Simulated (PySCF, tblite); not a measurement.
# C5H5O+: vibronic structure

Wanted: vibronic structure for C5H5O+ (`c1cc[o+]cc1`).

Computed with tblite 0.8.0 and PySCF 2.14.0 and routines of our own; the level stands in each step. Atoms count from 0.

### Step 1. The starting structure

11 atoms, charge 1, multiplicity 1; geometry from: force field or distance geometry start.

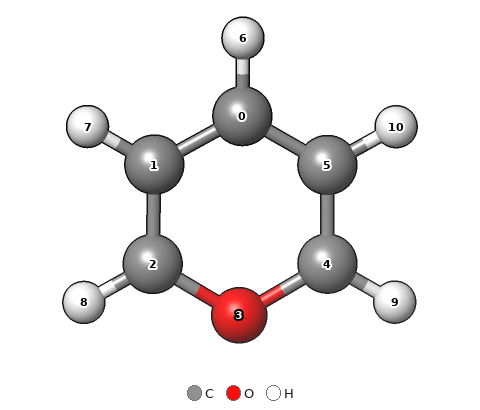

The starting geometry (carbon grey, oxygen red, hydrogen white).

### Step 2. Relaxing the molecule with GFN2-xTB

The job: settings as JSON, then the geometry in Å.

```
{"job": {"kind": "relax", "xc": "GFN2-xTB", "basis": "xTB"}, "charge": 1, "multiplicity": 1}
C     -0.370200     1.101500     0.060100
C     -1.293000     0.061400     0.033200
C     -0.844300    -1.263100    -0.028000
O      0.534100    -1.555500    -0.099100
C      1.443700    -0.471700    -0.063000
C      0.976100     0.835700     0.001700
H     -0.731000     2.137600     0.115800
H     -2.349600     0.266700     0.091400
H     -1.563300    -2.083200    -0.044300
H      2.507800    -0.679500    -0.110400
H      1.695200     1.652800     0.016600
```

Launch:

```sh
$ OMP_NUM_THREADS=1 python excited_run.py task.json out
```

This one command runs all jobs of the session in turn.

What it wrote:

```text
step      E/eV     max force
  0    -457.71204    3.654
  1    -458.04308    1.335
  2    -458.12625    1.111
  3    -458.18388    0.758
  4    -458.23859    0.459
  5    -458.25209    0.341
  6    -458.26771    0.401
  7    -458.27382    0.236
  8    -458.27649    0.115
  9    -458.27693    0.048
 10    -458.27709    0.047
 11    -458.27715    0.023
 12    -458.27719    0.020
 13    -458.27722    0.016
 14    -458.27725    0.013
 15    -458.27726    0.008
```

Step by step:

```csv
step,energy from step 0 (eV),largest force (eV/Å)
0,0.0000,3.6540
1,-0.3310,1.3352
2,-0.4142,1.1112
3,-0.4718,0.7580
4,-0.5265,0.4592
5,-0.5401,0.3407
6,-0.5557,0.4010
7,-0.5618,0.2365
8,-0.5645,0.1150
9,-0.5649,0.0478
10,-0.5650,0.0465
11,-0.5651,0.0231
12,-0.5652,0.0201
13,-0.5652,0.0163
14,-0.5652,0.0127
15,-0.5652,0.0083
```

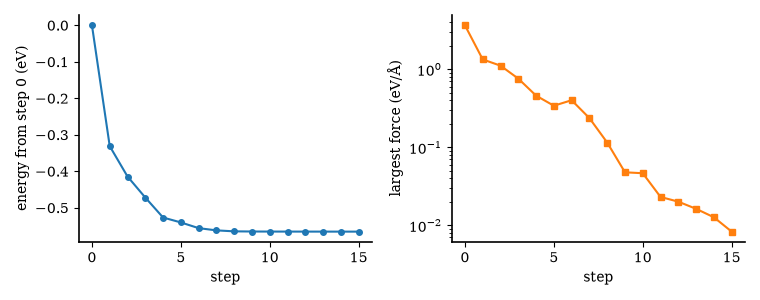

Energy and largest force along the relaxation.

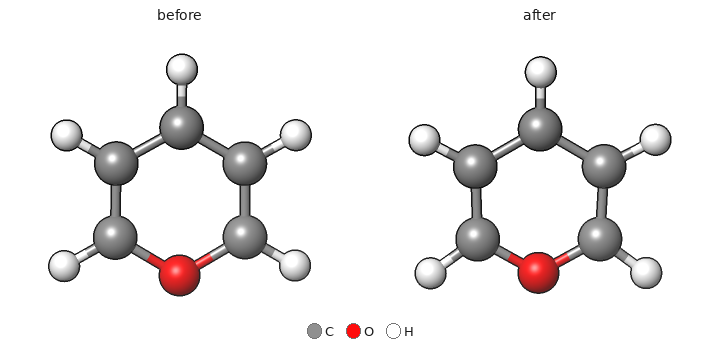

Before and after, at one scale.

Distances of close pairs at the start and the end, largest changes first:

```csv
bond,before (Å),after (Å),change (Å)
O3–C4,1.415,1.308,-0.108
C2–O3,1.411,1.308,-0.103
C0–C5,1.374,1.395,+0.021
C1–C2,1.400,1.380,-0.020
C0–H6,1.099,1.080,-0.018
C4–C5,1.390,1.380,-0.010
C5–H10,1.089,1.079,-0.010
C2–H8,1.091,1.084,-0.006
```

The next job starts from the end point, and lists it.

### Step 3. Vibrational analysis with GFN2-xTB

The job: settings as JSON, then the geometry in Å.

```
{"job": {"kind": "ir", "xc": "GFN2-xTB", "basis": "xTB"}, "charge": 1, "multiplicity": 1}
C     -0.385304     1.126662     0.059945
C     -1.292086     0.066890     0.042412
C     -0.788520    -1.215746    -0.031814
O      0.497159    -1.449776    -0.083689
C      1.368742    -0.474863    -0.067335
C      0.980156     0.847286     0.003941
H     -0.734934     2.147307     0.116207
H     -2.357354     0.232891     0.085449
H     -1.403103    -2.108805    -0.052238
H      2.401297    -0.802281    -0.114181
H      1.719372     1.633107     0.015339
```

What it wrote:

```text
mode    cm-1     km/mol
  1     338.9      0.74
  2     345.6      0.00
  3     566.9      2.03
  4     618.9      0.31
  5     674.8     41.87
  6     744.0     41.10
  7     883.6      0.01
  8     911.8      0.03
  9     932.5      0.00
 10     953.0      0.89
 11     968.7     26.70
 12    1045.0     23.04
 13    1071.6      1.95
 14    1071.8      1.88
 15    1144.5      0.61
 16    1165.9      1.15
 17    1228.7      0.82
 18    1247.3      2.96
 19    1379.4      0.41
 20    1397.7     58.56
 21    1503.8      0.28
 22    1547.5    104.44
 23    3057.8     37.54
 24    3059.8     38.31
 25    3093.7      6.54
 26    3110.5     36.74
 27    3113.2     12.52
```

The strongest bands and the atoms that carry them (share of the mass-weighted mode):

```
cm⁻¹  km/mol                               atoms
 675    41.9  O3 17 %, H9 14 %, H8 14 %, H6 11 %
 744    41.1          H10 20 %, H7 20 %, H6 13 %
 969    26.7  O3 30 %, C1 17 %, C5 17 %, C0 12 %
1398    58.6  C1 24 %, C5 24 %, C4 15 %, C2 15 %
1548   104.4  C5 24 %, C1 24 %, C4 19 %, C2 19 %
3058    37.5                    H8 60 %, H9 31 %
3060    38.3                    H9 60 %, H8 31 %
3110    36.7                   H7 51 %, H10 40 %
```

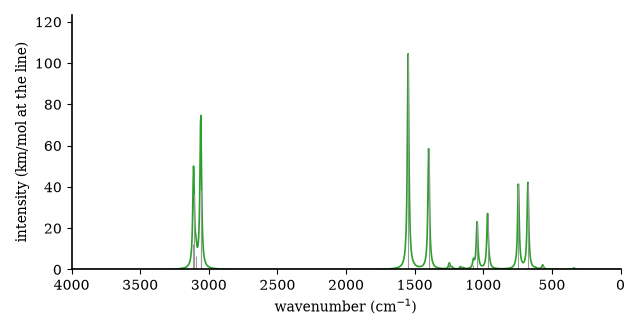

The infrared spectrum from these modes, unscaled. Lines are broadened to a width of 14 cm⁻¹ (Lorentzian).

### Step 4. Vibronic structure: TDDFT PBE0/6-31+G*

The job, as its differences from that of step 3:

```diff
@@ -1,2 +1,2 @@
-{"job": {"kind": "ir", "xc": "GFN2-xTB", "basis": "xTB"}, "charge": 1, "multiplicity": 1}
+{"job": {"kind": "vib", "xc": "PBE0", "basis": "6-31+G*", "tda": false}, "charge": 1, "multiplicity": 1}
 C     -0.385304     1.126662     0.059945
```

Method: TDDFT PBE0/6-31+G* vertical-gradient vibronic structure (displaced harmonic oscillators, Condon), gas phase.

What it wrote:

```text
final grid: 43440 points
cycle   1  E = -268.1282824166  dE =  1.472e+00  |g| = 3.679e-01  |ddm| = 3.681e+00
cycle   2  E = -268.1093345785  dE =  1.895e-02  |g| = 4.737e-01  |ddm| = 9.457e-01
cycle   3  E = -268.1604351325  dE = -5.110e-02  |g| = 5.838e-02  |ddm| = 4.495e-01
cycle   4  E = -268.1609670284  dE = -5.319e-04  |g| = 4.043e-02  |ddm| = 1.150e-01
cycle   5  E = -268.1613760257  dE = -4.090e-04  |g| = 1.010e-02  |ddm| = 4.551e-02
cycle   6  E = -268.1613940070  dE = -1.798e-05  |g| = 3.162e-03  |ddm| = 1.196e-02
cycle   7  E = -268.1613962543  dE = -2.247e-06  |g| = 5.427e-04  |ddm| = 3.586e-03
cycle   8  E = -268.1613963214  dE = -6.709e-08  |g| = 1.273e-04  |ddm| = 9.680e-04
cycle   9  E = -268.1613963252  dE = -3.807e-09  |g| = 2.283e-05  |ddm| = 2.168e-04
cycle  10  E = -268.1613963253  dE = -1.269e-10  |g| = 4.855e-06  |ddm| = 3.141e-05
converged SCF energy = -268.1613963253

Singlet excitations (eV, f): 5.399 (0.1439)  6.115 (0.0026)  6.384 (0.0031)  7.033 (0.0000)  7.613 (0.0000)  7.677 (0.4999)

State S1  5.3987 eV  f = 0.14391  H->L 0.94
  relaxed dipole 0.466 D, largest gradient of the excitation energy 0.0545 Eh/bohr
  mode    cm-1        S   lambda/meV  Raman
    3    566.9    1.6401     115.3   0.675
   12   1045.0    0.7149      92.6   1.000
   14   1071.8    0.1664      22.1   0.245
   11    968.7    0.0491       5.9   0.059
   13   1071.6    0.0187       2.5   0.028
   19   1379.4    0.0072       1.2   0.017
  reorganisation energy 0.2414 eV, total S 2.602, 0-0 5.1573 eV
  absorption maximum 5.361 eV, width 0.294 eV

State S6  7.6772 eV  f = 0.49986  H->L+1 0.61, H-1->L 0.35
  relaxed dipole 0.928 D, largest gradient of the excitation energy 0.0664 Eh/bohr
  mode    cm-1        S   lambda/meV  Raman
   22   1547.5    0.5944     114.0   1.000
   12   1045.0    0.7936     102.8   0.609
   14   1071.8    0.3459      46.0   0.279
   16   1165.9    0.0875      12.7   0.084
   19   1379.4    0.0686      11.7   0.092
   13   1071.6    0.0388       5.2   0.031
    3    566.9    0.0628       4.4   0.014
  reorganisation energy 0.2987 eV, total S 1.997, 0-0 7.3784 eV
  absorption maximum 7.510 eV, width 0.352 eV

State T1  3.5943 eV  f = 0.00000  H->L 0.99
  relaxed dipole 0.848 D, largest gradient of the excitation energy 0.0534 Eh/bohr
  mode    cm-1        S   lambda/meV  Raman
   12   1045.0    0.9221     119.5   1.000
    3    566.9    1.5609     109.7   0.498
   19   1379.4    0.0421       7.2   0.080
   14   1071.8    0.0352       4.7   0.040
   22   1547.5    0.0211       4.1   0.050
   11    968.7    0.0254       3.0   0.024
  reorganisation energy 0.2503 eV, total S 2.616, 0-0 3.3439 eV
  absorption maximum 3.546 eV, width 0.348 eV
```

Wall time 17 s (1 thread of Arm Neoverse V1, shared host); peak memory 0.58 GiB.

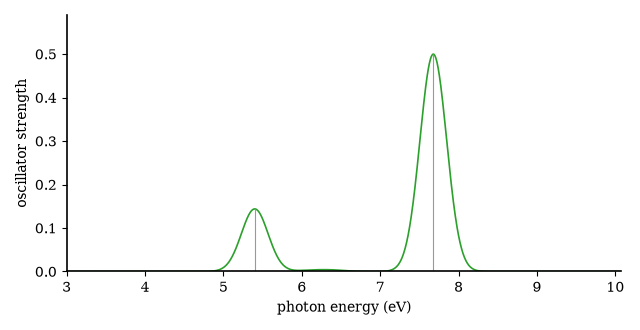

Absorption lines of the singlets. Lines are broadened to a width of 0.40 eV (Gaussian).

The fields below are evaluated on a grid from the run's orbitals.

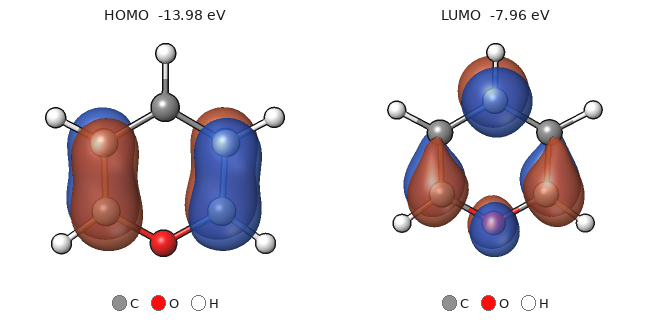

Frontier orbitals at PBE0/6-31+G*; each surface holds 70 % of the orbital's density, blue and red mark the sign.

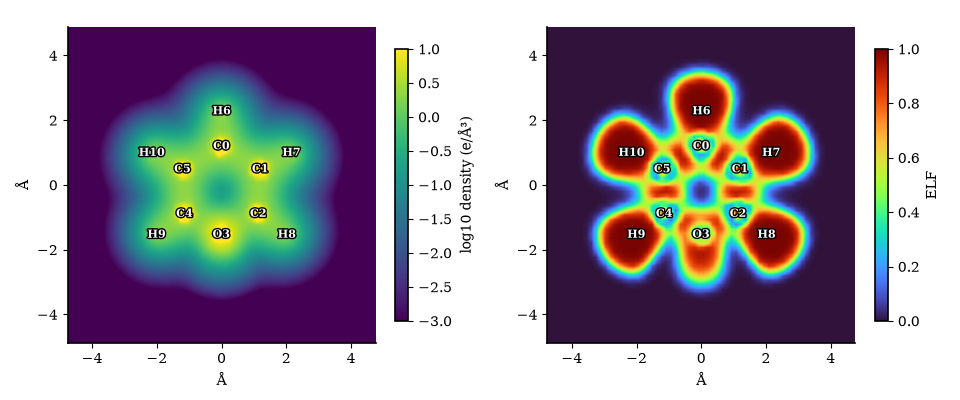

Density (left) and ELF (right) in a plane through or near 11 of the atoms.

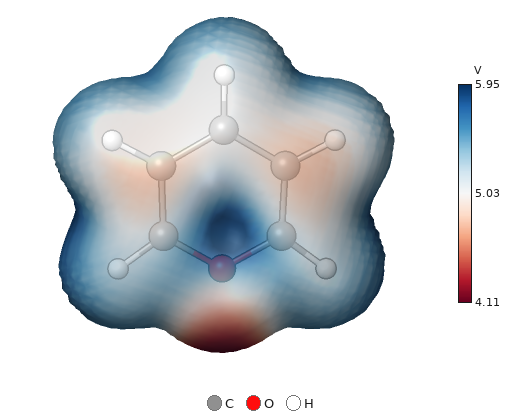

Electrostatic potential on the surface of density 0.002 e/bohr³; red is low, blue high. It runs from 4.11 to 5.95 V.

### Step 5. Vibronic structure: TDDFT X3LYP/6-31G**

The job, as its differences from that of step 4:

```diff
@@ -1,2 +1,2 @@
-{"job": {"kind": "vib", "xc": "PBE0", "basis": "6-31+G*", "tda": false}, "charge": 1, "multiplicity": 1}
+{"job": {"kind": "vib", "xc": "X3LYP", "basis": "6-31G**", "tda": false, "grid": 3, "nbright": 3}, "charge": 1, "multiplicity": 1}
 C     -0.385304     1.126662     0.059945
```

Method: TDDFT X3LYP/6-31G** vertical-gradient vibronic structure (displaced harmonic oscillators, Condon), gas phase.

What it wrote:

```text
coarse grid: 9616 points
cycle   1  E = -268.3718232972  dE =  1.400e+00  |g| = 4.002e-01  |ddm| = 3.347e+00
cycle   2  E = -268.3401363162  dE =  3.169e-02  |g| = 5.523e-01  |ddm| = 6.946e-01
cycle   3  E = -268.4069121733  dE = -6.678e-02  |g| = 5.308e-02  |ddm| = 4.111e-01
cycle   4  E = -268.4073313233  dE = -4.191e-04  |g| = 3.464e-02  |ddm| = 7.287e-02
cycle   5  E = -268.4076360583  dE = -3.047e-04  |g| = 9.979e-03  |ddm| = 3.566e-02
cycle   6  E = -268.4076539014  dE = -1.784e-05  |g| = 4.174e-03  |ddm| = 9.678e-03
cycle   7  E = -268.4076579270  dE = -4.026e-06  |g| = 3.041e-04  |ddm| = 3.266e-03
final grid: 133712 points
cycle   8  E = -268.3573148734  dE = -2.352e-05  |g| = 4.544e-03  |ddm| = 1.926e-02
cycle   9  E = -268.3573146907  dE =  1.826e-07  |g| = 4.844e-03  |ddm| = 8.351e-03
cycle  10  E = -268.3573200894  dE = -5.399e-06  |g| = 1.336e-03  |ddm| = 4.528e-03
cycle  11  E = -268.3573204804  dE = -3.910e-07  |g| = 1.373e-04  |ddm| = 1.110e-03
cycle  12  E = -268.3573204834  dE = -2.931e-09  |g| = 8.455e-05  |ddm| = 1.774e-04
cycle  13  E = -268.3573204853  dE = -1.898e-09  |g| = 2.339e-05  |ddm| = 9.114e-05
cycle  14  E = -268.3573204854  dE = -1.322e-10  |g| = 4.979e-06  |ddm| = 2.168e-05
converged SCF energy = -268.3573204854

Singlet excitations (eV, f): 5.398 (0.1337)  6.108 (0.0024)  6.331 (0.0029)  7.021 (0.0000)  7.574 (0.0000)  7.700 (0.4757)

State S1  5.3980 eV  f = 0.13369  H->L 0.94
  relaxed dipole 0.437 D, largest gradient of the excitation energy 0.0553 Eh/bohr
  mode    cm-1        S   lambda/meV  Raman
    3    566.9    1.6192     113.8   0.667
   12   1045.0    0.7148      92.6   1.000
   14   1071.8    0.1706      22.7   0.251
   11    968.7    0.0515       6.2   0.062
   13   1071.6    0.0192       2.6   0.028
   19   1379.4    0.0078       1.3   0.019
  reorganisation energy 0.2417 eV, total S 2.593, 0-0 5.1563 eV
  absorption maximum 5.360 eV, width 0.294 eV

State S6  7.7002 eV  f = 0.47567  H->L+1 0.61, H-1->L 0.35
  relaxed dipole 0.956 D, largest gradient of the excitation energy 0.0687 Eh/bohr
  mode    cm-1        S   lambda/meV  Raman
   22   1547.5    0.6531     125.3   1.000
   12   1045.0    0.8130     105.3   0.568
   14   1071.8    0.3580      47.6   0.263
   16   1165.9    0.0897      13.0   0.078
   19   1379.4    0.0670      11.5   0.081
   13   1071.6    0.0402       5.3   0.030
    3    566.9    0.0658       4.6   0.014
  reorganisation energy 0.3150 eV, total S 2.093, 0-0 7.3852 eV
  absorption maximum 7.517 eV, width 0.406 eV

State T1  3.6346 eV  f = 0.00000  H->L 0.99
  relaxed dipole 0.831 D, largest gradient of the excitation energy 0.0537 Eh/bohr
  mode    cm-1        S   lambda/meV  Raman
   12   1045.0    0.9076     117.6   1.000
    3    566.9    1.5738     110.6   0.510
   19   1379.4    0.0413       7.1   0.079
   14   1071.8    0.0373       5.0   0.043
   22   1547.5    0.0174       3.3   0.042
   11    968.7    0.0271       3.3   0.026
  reorganisation energy 0.2491 eV, total S 2.614, 0-0 3.3855 eV
  absorption maximum 3.587 eV, width 0.348 eV
```

It took 28 s on 1 thread of Arm Neoverse V1, shared host; peak memory 0.72 GiB.

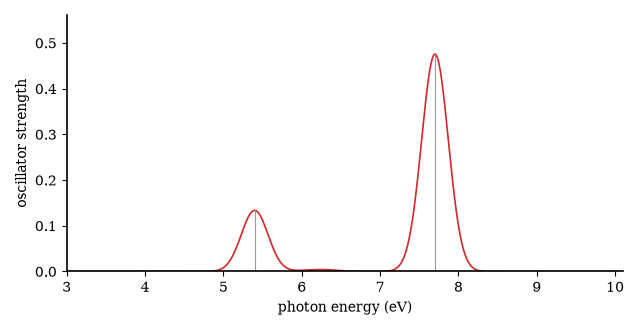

Absorption lines of the singlets. Lines are broadened to a width of 0.40 eV (Gaussian).

### Step 6. Vibronic structure: TDA PBE0/6-31+G*

The job, as its differences from that of step 5:

```diff
@@ -1,2 +1,2 @@
-{"job": {"kind": "vib", "xc": "X3LYP", "basis": "6-31G**", "tda": false, "grid": 3, "nbright": 3}, "charge": 1, "multiplicity": 1}
+{"job": {"kind": "vib", "xc": "PBE0", "basis": "6-31+G*", "tda": true, "temperature": 0, "fwhm_ev": 0.15, "nstates": 10, "grid": 3}, "charge": 1, "multiplicity": 1}
 C     -0.385304     1.126662     0.059945
```

With the program's defaults for keys left out, this is: TDA PBE0/6-31+G* vertical-gradient vibronic structure (displaced harmonic oscillators, Condon), gas phase.

What it wrote:

```text
coarse grid: 9616 points
cycle   1  E = -268.1839314051  dE =  1.472e+00  |g| = 3.647e-01  |ddm| = 3.684e+00
cycle   2  E = -268.1646370973  dE =  1.929e-02  |g| = 4.709e-01  |ddm| = 9.421e-01
cycle   3  E = -268.2155128422  dE = -5.088e-02  |g| = 6.020e-02  |ddm| = 4.499e-01
cycle   4  E = -268.2160826754  dE = -5.698e-04  |g| = 4.209e-02  |ddm| = 1.171e-01
cycle   5  E = -268.2165219002  dE = -4.392e-04  |g| = 9.743e-03  |ddm| = 4.566e-02
cycle   6  E = -268.2165380767  dE = -1.618e-05  |g| = 3.194e-03  |ddm| = 1.171e-02
cycle   7  E = -268.2165403692  dE = -2.292e-06  |g| = 5.210e-04  |ddm| = 3.547e-03
final grid: 133712 points
cycle   8  E = -268.1614044429  dE = -1.735e-05  |g| = 9.037e-03  |ddm| = 4.582e-02
cycle   9  E = -268.1613832802  dE =  2.116e-05  |g| = 1.391e-02  |ddm| = 2.290e-02
cycle  10  E = -268.1614212544  dE = -3.797e-05  |g| = 2.008e-03  |ddm| = 1.232e-02
cycle  11  E = -268.1614222661  dE = -1.012e-06  |g| = 3.165e-04  |ddm| = 2.841e-03
cycle  12  E = -268.1614222894  dE = -2.330e-08  |g| = 1.143e-04  |ddm| = 4.317e-04
cycle  13  E = -268.1614222930  dE = -3.651e-09  |g| = 1.311e-05  |ddm| = 1.940e-04
cycle  14  E = -268.1614222930  dE = -3.530e-11  |g| = 3.924e-06  |ddm| = 2.489e-05
converged SCF energy = -268.1614222930

Singlet excitations (eV, f): 5.731 (0.1948)  6.138 (0.0028)  6.572 (0.0021)  7.045 (0.0000)  7.622 (0.0000)  8.305 (0.4032)  8.376 (0.7946)  8.576 (0.0088)  8.768 (0.0000)  8.883 (0.0000)

State S1  5.7315 eV  f = 0.19475  H->L 0.87, H-1->L+1 0.09
  relaxed dipole 0.401 D, largest gradient of the excitation energy 0.0494 Eh/bohr
  mode    cm-1        S   lambda/meV  Raman
    3    566.9    1.3380      94.0   0.636
   12   1045.0    0.6192      80.2   1.000
   14   1071.8    0.2093      27.8   0.356
   11    968.7    0.0418       5.0   0.058
   13   1071.6    0.0236       3.1   0.040
  reorganisation energy 0.2123 eV, total S 2.239, 0-0 5.5192 eV
  absorption maximum 5.683 eV, width 0.372 eV

State S6  8.3054 eV  f = 0.40319  H-1->L+1 0.82
  relaxed dipole 1.621 D, largest gradient of the excitation energy 0.0602 Eh/bohr
  mode    cm-1        S   lambda/meV  Raman
   14   1071.8    0.7197      95.6   1.000
   12   1045.0    0.6763      87.6   0.893
   19   1379.4    0.2321      39.7   0.534
   22   1547.5    0.1935      37.1   0.561
   13   1071.6    0.0810      10.8   0.112
   11    968.7    0.0873      10.5   0.099
    3    566.9    0.1460      10.3   0.057
   16   1165.9    0.0566       8.2   0.093
   27   3113.2    0.0065       2.5   0.077
  reorganisation energy 0.3033 eV, total S 2.203, 0-0 8.0021 eV
  absorption maximum 8.268 eV, width 0.508 eV

State S7  8.3759 eV  f = 0.79459  H->L+1 0.54, H-1->L 0.36
  relaxed dipole 0.822 D, largest gradient of the excitation energy 0.0640 Eh/bohr
  mode    cm-1        S   lambda/meV  Raman
   22   1547.5    0.5296     101.6   1.000
   12   1045.0    0.7495      97.1   0.645
   14   1071.8    0.3402      45.2   0.308
   19   1379.4    0.0705      12.1   0.106
   16   1165.9    0.0746      10.8   0.080
   13   1071.6    0.0382       5.1   0.035
    3    566.9    0.0321       2.3   0.008
  reorganisation energy 0.2757 eV, total S 1.843, 0-0 8.1002 eV
  absorption maximum 8.270 eV, width 0.512 eV

State T1  3.5943 eV  f = 0.00000  H->L 0.99
  relaxed dipole 0.848 D, largest gradient of the excitation energy 0.0534 Eh/bohr
  mode    cm-1        S   lambda/meV  Raman
   12   1045.0    0.9218     119.4   1.000
    3    566.9    1.5629     109.8   0.499
   19   1379.4    0.0420       7.2   0.079
   14   1071.8    0.0352       4.7   0.040
   22   1547.5    0.0211       4.1   0.050
   11    968.7    0.0254       3.0   0.024
  reorganisation energy 0.2504 eV, total S 2.617, 0-0 3.3439 eV
  absorption maximum 3.548 eV, width 0.406 eV
```

It took 28 s on 1 thread of Arm Neoverse V1, shared host; peak memory 0.77 GiB.

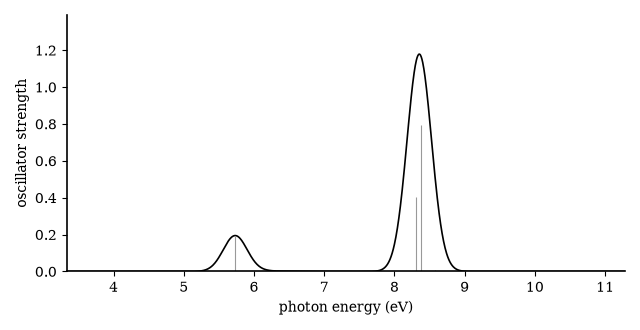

Absorption lines of the singlets. Lines are broadened to a width of 0.40 eV (Gaussian).

### Step 7. Outcome

```
                                                                                     quantity                     value
                                                    strongest single infrared mode (GFN2-xTB)     1548 cm⁻¹, 104 km/mol
                                                                 zero-point energy (GFN2-xTB)             53.1 kcal/mol
 S1: vertical, reorganisation, 0-0, total S (step 4, TDDFT PBE0/6-31+G*, modes from GFN2-xTB)  5.40, 0.24, 5.16 eV; 2.6
 S6: vertical, reorganisation, 0-0, total S (step 4, TDDFT PBE0/6-31+G*, modes from GFN2-xTB)  7.68, 0.30, 7.38 eV; 2.0
   T1: vertical, reorganisation, 0-0, total S (step 4, TDA PBE0/6-31+G*, modes from GFN2-xTB)  3.59, 0.25, 3.34 eV; 2.6
S1: vertical, reorganisation, 0-0, total S (step 5, TDDFT X3LYP/6-31G**, modes from GFN2-xTB)  5.40, 0.24, 5.16 eV; 2.6
S6: vertical, reorganisation, 0-0, total S (step 5, TDDFT X3LYP/6-31G**, modes from GFN2-xTB)  7.70, 0.32, 7.39 eV; 2.1
  T1: vertical, reorganisation, 0-0, total S (step 5, TDA X3LYP/6-31G**, modes from GFN2-xTB)  3.63, 0.25, 3.39 eV; 2.6
   S1: vertical, reorganisation, 0-0, total S (step 6, TDA PBE0/6-31+G*, modes from GFN2-xTB)  5.73, 0.21, 5.52 eV; 2.2
   S6: vertical, reorganisation, 0-0, total S (step 6, TDA PBE0/6-31+G*, modes from GFN2-xTB)  8.31, 0.30, 8.00 eV; 2.2
   S7: vertical, reorganisation, 0-0, total S (step 6, TDA PBE0/6-31+G*, modes from GFN2-xTB)  8.38, 0.28, 8.10 eV; 1.8
```

In words: All 27 modes are real, so the xTB geometry is a minimum. The strongest single mode, at 1548 cm⁻¹, is spread over several atoms, C5, C1, C4, C2 among them. Unscaled tight-binding wavenumbers are off by several per cent, some by more. Its intensities can rank the bands wrongly. The vibronic model keeps the ground-state modes (from xTB) and shifts them along the gradient alone, so it can miss much of the relaxation that a full optimisation finds. At PBE0/6-31+G*, counted by nearest atom on the grid, the HOMO lies on 4 C atoms about 22 % each, the LUMO on C0 27 %; C2, C4 about 18 % each.
